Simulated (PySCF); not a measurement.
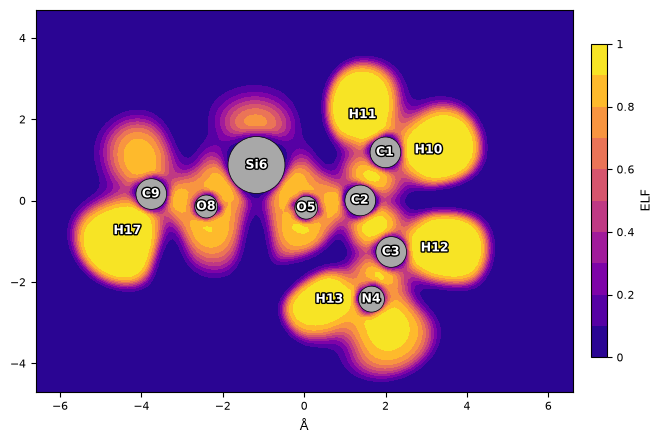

The picture shows: C₄H₁₀N₂O₂Si. ELF on the plane of atoms C1, C2 and O5. Grey discs cover the atomic cores.

Geometry: GFN2-xTB.

The calculation used PBE0/pcSseg-1, SCF density, gas phase, non-relativistic (PySCF).

Input file:

```
{"job": {"kind": "nmr", "xc": "PBE0", "basis": "pcSseg-1"}, "charge": 0, "multiplicity": 1}
C     -2.125447    -1.521653    -0.045964
C     -1.866319    -0.216642    -0.129530
C     -2.947057     0.788540    -0.072149
N     -2.805609     2.036687    -0.113417
O     -0.646228     0.321916    -0.267487
Si     0.831736    -0.337751    -0.198174
N      1.114937    -0.921285     1.399260
O      1.709457     0.975340    -0.518866
C      3.096623     1.060810    -0.529443
H     -3.134665    -1.874923     0.052748
H     -1.342015    -2.255927    -0.087713
H     -3.955139     0.395907     0.018330
H     -1.829322     2.327049    -0.196475
H      1.013648    -1.345274    -1.248761
H      0.428744    -1.502485     1.850303
H      2.040209    -1.194874     1.683404
H      3.372792     2.078221    -0.806834
H      3.525064     0.362837    -1.253133
H      3.508787     0.832759     0.456440
```

Run with:

```sh
OMP_NUM_THREADS=1 python probes_run.py task.json out
```

**Interpret the plot.**

- The section cuts through C, N, O, Si and H sites.
- C–N (1.26 Å): the ELF peaks at about 0.90 between the atoms: a short, multiple covalent bond.
- C–C (1.33 Å): the ELF peaks at about 0.95 between the atoms (a multiple bond).
- C–O (1.34 Å): the ELF peaks at about 0.90 between the atoms (a polar covalent bond).
- Si–O (1.61 Å): the ELF peaks at about 0.85 between the atoms; a polar covalent bond.
- N–H (1.02 Å): the ELF climbs to about 1 towards the hydrogen, as it does in any bond to H: an ordinary covalent bond to hydrogen.
- The ELF also peaks beside N4, O5 and O8, away from the bonds: lone-pair regions.

Time and hardware: the PBE0/pcSseg-1 NMR shielding run behind this (19 atoms in its input) took 53 s on one thread of Arm Neoverse V1, with a peak memory of 0.93 GiB. The host was shared, so the time is rough.
